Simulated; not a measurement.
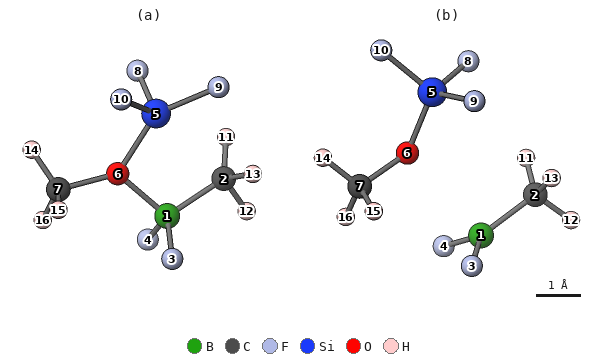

The structure of C2H6BF5OSi (started from a transition state, displaced along its imaginary mode) before (left) and after (right) a relaxation, at one scale.

Style: ball-and-stick. Shown at a tilt.

The calculation used an electronic-structure code, RKS PBE0-D4/def2-TZVP. Settings: force threshold 0.005 eV/Å; at most 200 steps.

Summarise the run.

F10 moves most after the best rigid fit: 1.54 Å. By element the largest moves are F 1.54 Å, Si 0.75 Å, B 0.69 Å, H 0.67 Å, C 0.63 Å, O 0.51 Å. Near-neighbour distances that change, for instance: C2–Si5 2.357 → 3.710 Å, B1–Si5 2.489 → 3.760 Å, B1–O6 1.555 → 2.685 Å, Si5–O6 1.663 → 1.600 Å. Bonds break: B1–O6 (1.55 → 2.68 Å). Bond angles that change, for instance: O6–Si5–F9 146.4° → 112.4°, O6–Si5–F10 95.2° → 111.5°, B1–C2–H12 94.9° → 108.7°. Among other motions, groups turn about Si5–O6 by about 65°. After 39 accepted moves (43 points after the start) the energy has fallen by 135.3 kJ/mol. The largest force component goes from 2.6 to 0.0023 eV/Å. The line search rejected the trial steps at points 11, 19, 25, 32 of the run, counted from 0. The forces were under the threshold at step 37 (counted from 0), but the run went on from there.

The PBE0-D4/def2-TZVP run behind this (16 atoms in its input) took 3.5 min on one NVIDIA H100 GPU, with 4 threads (processor not recorded). The GPU was shared with other jobs. The program was a development build.
